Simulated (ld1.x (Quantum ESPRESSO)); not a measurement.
# Thulium: generating and testing a TM potential

Do these settings give a usable potential? It is generated, then checked for transferability, scattering, ghosts and hardness.

The numbers are computed with ld1.x (Quantum ESPRESSO) 7.5 (LDA (PW92), scalar-relativistic, spin-unpolarised reference atom).

**1. The atom and the settings**

The settings as typed:

- element: thulium (Tm, Z = 69)
- type: norm-conserving Troullier–Martins (Kleinman–Bylander form)
- frozen core: [Kr] 4d10
- valence charge: 23
- reference configuration: 4f13 5s2 5p6 5d0 6s2 6p0
- partial waves: 5s (bound): rc 1.95 bohr; 5p (bound): rc 1.35 bohr; 5d (bound, empty): rc 2.35 bohr; 4f (bound): rc 0.55 bohr
- occupied shells without a wave: 6s
- local potential: the f channel
- core correction: not asked for

**2. Generation**

Contents of Tm.in:

```
 &input
   title='Tm', zed=69., rel=1, dft='PW', iswitch=3,
   config='[Xe] 4f13 5d0 6s2 6p0',
   nld=4, rlderiv=2.55, eminld=-6.0, emaxld=5.0, deld=0.02
 /
 &inputp
   pseudotype=2, tm=.true., lloc=3,
   nlcc=.false.,
   file_pseudopw='Tm.UPF', file_wfcaegen='ae.wfc', file_wfcncgen='nc.wfc', file_beta='beta', file_chi='chi'
 /
4
5S  1  0   2.00   0.00  1.95  1.95  0.0
5P  2  1   6.00   0.00  1.35  1.35  0.0
5D  3  2   0.00   0.00  2.35  2.35  0.0
4F  4  3  13.00   0.00  0.55  0.55  0.0
 &test
   configts(1)='4f13 5s2 5p6 5d0 6s2 6p0'
 /
```

Command:

```
$ ld1.x < Tm.in > Tm.out
```

The output, Tm.out (without the banner and most projector matrices):

```text
     Program LD1 v.7.5
     --------------------------- All-electron run ----------------------------

     Tm
     scalar relativistic calculation

     atomic number is 69.00
     dft =PW   lsd =0 sic =0 latt =0  beta=0.20 tr2=1.0E-14
     Exchange-correlation= PW
                           (   1   4   0   0   0   0   0)
     mesh =1269 r(mesh) = 101.07810 a.u. xmin = -7.00 dx = 0.01250
     1 Ry =  13.60569312 eV, c = 137.03599908

     n l     nl                  e(Ry)          e(Ha)          e(eV)
     1 0     1S 1( 2.00)     -4353.9933     -2176.9967    -59239.0971
     2 0     2S 1( 2.00)      -734.6674      -367.3337     -9995.6592
     2 1     2P 1( 6.00)      -648.9068      -324.4534     -8828.8264
     3 0     3S 1( 2.00)      -165.0719       -82.5359     -2245.9173
     3 1     3P 1( 6.00)      -139.1066       -69.5533     -1892.6411
     4 0     4S 1( 2.00)       -32.4726       -16.2363      -441.8127
     4 1     4P 1( 6.00)       -23.9364       -11.9682      -325.6707
     3 2     3D 1(10.00)      -106.9950       -53.4975     -1455.7415
     5 0     5S 1( 2.00)        -3.9355        -1.9678       -53.5457
     5 1     5P 1( 6.00)        -1.9886        -0.9943       -27.0556
     4 2     4D 1(10.00)       -12.6018        -6.3009      -171.4562
     4 3     4F 1(13.00)        -0.2438        -0.1219        -3.3170
     5 2     5D 1( 0.00)        -0.0699        -0.0350        -0.9514
     6 0     6S 1( 2.00)        -0.2963        -0.1482        -4.0317
     6 1     6P 1( 0.00)        -0.0859        -0.0430        -1.1687

     final scf error:  7.2E-15 reached in  37 iterations

     Etot =  -27118.051474 Ry,  -13559.025737 Ha, -368959.886455 eV

     Ekin =   29472.253409 Ry,   14736.126704 Ha,  400990.435523 eV
     Encl =  -66672.366827 Ry,  -33336.183413 Ha, -907123.762831 eV
     Eh   =   10635.442564 Ry,    5317.721282 Ha,  144702.567746 eV
     Exc  =    -553.380620 Ry,    -276.690310 Ha,   -7529.126894 eV

     normalization and overlap integrals

     s(1S/1S) =  1.000000  <r> =   0.0200  <r2> =    0.0005  r(max) =   0.0126
     s(2S/2S) =  1.000000  <r> =   0.0849  <r2> =    0.0085  r(max) =   0.0718
     s(2P/2P) =  1.000000  <r> =   0.0754  <r2> =    0.0069  r(max) =   0.0588
     s(3S/3S) =  1.000000  <r> =   0.2212  <r2> =    0.0559  r(max) =   0.2026
     s(3P/3P) =  1.000000  <r> =   0.2205  <r2> =    0.0563  r(max) =   0.2001
     s(4S/4S) =  1.000000  <r> =   0.4981  <r2> =    0.2802  r(max) =   0.4623
     s(4P/4P) =  1.000000  <r> =   0.5287  <r2> =    0.3183  r(max) =   0.4860
     s(3D/3D) =  1.000000  <r> =   0.1999  <r2> =    0.0469  r(max) =   0.1638
     s(5S/5S) =  1.000000  <r> =   1.2297  <r2> =    1.7063  r(max) =   1.0952
     s(5P/5P) =  1.000000  <r> =   1.4750  <r2> =    2.4886  r(max) =   1.2566
     s(4D/4D) =  1.000000  <r> =   0.5719  <r2> =    0.3800  r(max) =   0.4983
     s(4F/4F) =  1.000000  <r> =   0.8109  <r2> =    0.9281  r(max) =   0.4921
     s(5D/5D) =  1.000000  <r> =   3.6113  <r2> =   17.1359  r(max) =   2.1242
     s(6S/6S) =  1.000000  <r> =   3.9164  <r2> =   17.5330  r(max) =   3.2492
     s(6P/6P) =  1.000000  <r> =   5.7471  <r2> =   38.2656  r(max) =   4.6688

     ------------------------ End of All-electron run ------------------------

     --------------------- Generating NC pseudopotential ---------------------

      Generating local pot.: lloc=3, matching radius rcloc =   0.5500

      Wfc   5S  rcut= 1.946  Using Troullier-Martins method

      Wfc   5P  rcut= 1.338  Using Troullier-Martins method

      Wfc   5D  rcut= 2.377  Using Troullier-Martins method

     ------------------- End of pseudopotential generation -------------------

     [... the all-electron block is printed once more ...]


     Computing logarithmic derivative in   2.54636

       Warning: n=2, l=1 expected 0 nodes, found 1
       Setting wfc to zero for this iteration
       (This warning will only be printed once per wavefunction)

       Warning: n=3, l=1 expected 1 nodes, found 2
       Setting wfc to zero for this iteration
       (This warning will only be printed once per wavefunction)

     Computing logarithmic derivative in   2.54636
     Computing the partial wave expansion
     R is outside the sphere for l=    0 j= 0.00
     R is outside the sphere for l=    1 j= 0.00
     R is outside the sphere for l=    2 j= 0.00
       no projector for channel:   3

     ---------------------- Testing the pseudopotential ----------------------

     Tm
     scalar relativistic calculation

     atomic number is 69.00   valence charge is 23.00
     dft =PW   lsd =0 sic =0 latt =0  beta=0.20 tr2=1.0E-14
     mesh =1269 r(mesh) = 101.07810 xmin = -7.00 dx = 0.01250

     n l     nl             e AE (Ry)        e PS (Ry)    De AE-PS (Ry)
     4 3     4F   1(13.00)       -0.24379       -0.24079       -0.00300
     1 0     5S   1( 2.00)       -3.93554       -3.93554       -0.00000
     2 1     5P   1( 6.00)       -1.98855       -1.98857        0.00002
     3 2     5D   1( 0.00)       -0.06993       -0.06993       -0.00000
     2 0     6S   1( 2.00)       -0.29632       -0.31160        0.01528  !
     3 1     6P   1( 0.00)       -0.08590       -0.08590        0.00000

     eps = 3.5E-15  iter = 17

     Etot =  -27118.051474 Ry,  -13559.025737 Ha, -368959.886455 eV
     Etotps =  -435.424181 Ry,    -217.712091 Ha,   -5924.247787 eV

     Ekin =     647.224174 Ry,     323.612087 Ha,    8805.933490 eV
     Encl =   -1506.183059 Ry,    -753.091529 Ha,  -20492.664486 eV
     Ehrt =     424.421283 Ry,     212.210641 Ha,    5774.545731 eV
     Ecxc =     -39.719744 Ry,     -19.859872 Ha,    -540.414654 eV
     Epseu=      38.833165 Ry,      19.416583 Ha,     528.352131 eV

     ---------------------- End of pseudopotential test ----------------------
```

It took 11 s on 1 thread, shared host. This counts the later configuration tests of the new file too.

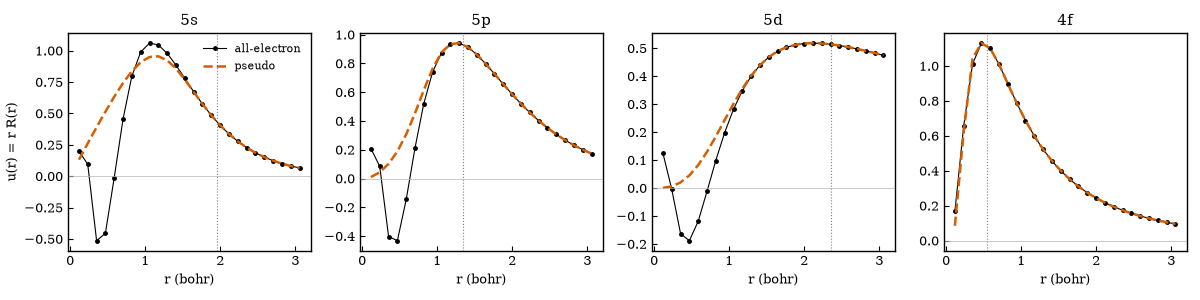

Bound waves of the atom and their pseudo partners (5s, 5p, 5d, 4f), with the matching radii dotted. The curves join 26 sampled radii, too few to resolve the innermost nodes.

[end of part 1 of 2]
